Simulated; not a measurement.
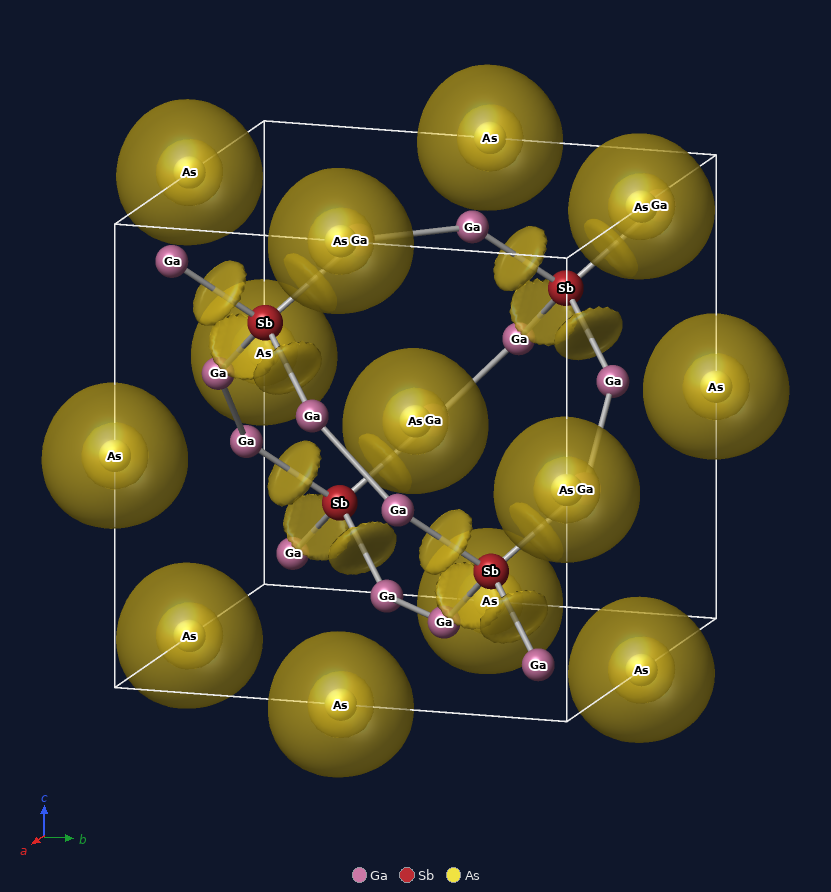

Ga₄SbAs. Isosurface of the ELF at 0.6 (yellow), seen slightly off an axis. Only the valence region is drawn (cores and ρ < 0.01 e/Å³ removed). Sticks mark near contacts.

Space group F-43m; a structure generated by program, which may or may not match a known phase.

The calculation used DFT PBE, scalar-relativistic, plane waves, PAW.

In a PAW calculation such maps are meaningful between the atoms, not at the nuclei.

Describe the localisation domains.

At this value the surface marks out 16 regions between bonded Ga–Sb atoms and four regions wrapped around As (the valence shell of each), counted in one cell of 24 atoms. Any copies at cell faces, edges or corners count once.

Values along some short contacts:
Ga–Ga (2.57 Å): the ELF is about 0.50 at the midpoint. Ga–Sb (2.59 Å): the ELF peaks at about 0.65 between the atoms.

Run time: the PBE single point behind this (6 atoms in its input) took 94 s (wall time) on one thread of AMD EPYC 9R45 (Zen 5), with a peak memory of 0.93 GiB. The host was shared, so the time is rough. The program was a development build.
